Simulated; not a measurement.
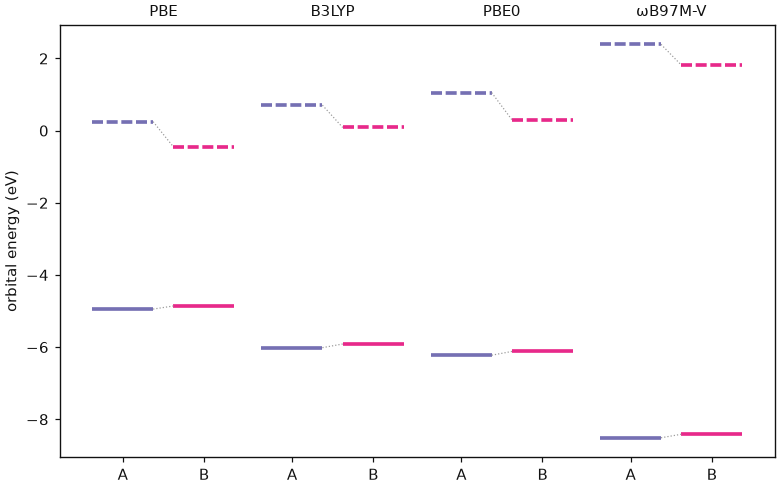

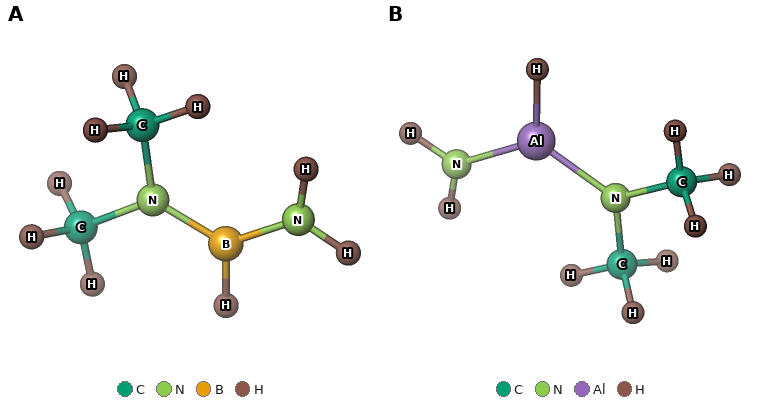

One change: A, C₂H₉BN₂ (SMILES CN(C)BN), becomes B, C₂H₉AlN₂ (SMILES C[N](C)[AlH][NH2]). BNH₃ (bound through B) on N is replaced by AlNH₃ (bound through Al). HOMO (solid) and LUMO (dashed) computed in def2-TZVPP at PBE0-D4/def2-TZVP geometries, both minima by their frequencies, gas phase. Empty levels above zero depend strongly on the basis.

What does the change do to HOMO and LUMO?

Answer. PBE: the HOMO rises by 0.09 eV, the LUMO falls by 0.70 eV, and the separation goes from 5.19 to 4.41 eV. B3LYP: the HOMO rises by 0.10 eV, the LUMO falls by 0.62 eV, and the separation goes from 6.72 to 6.00 eV. PBE0: the HOMO rises by 0.11 eV, the LUMO falls by 0.76 eV, and the separation goes from 7.28 to 6.42 eV. ωB97M-V: the HOMO rises by 0.10 eV, the LUMO falls by 0.57 eV, and the separation goes from 10.90 to 10.23 eV.

Do the functionals agree on the effect?

Answer. They agree on the direction for both levels; the HOMO shift lies between 0.09 and 0.11 eV and the LUMO shift between −0.76 and −0.57 eV, while the separations themselves differ by up to 5.8 eV between functionals.

Known limits of this run: one conformer of each flexible molecule.
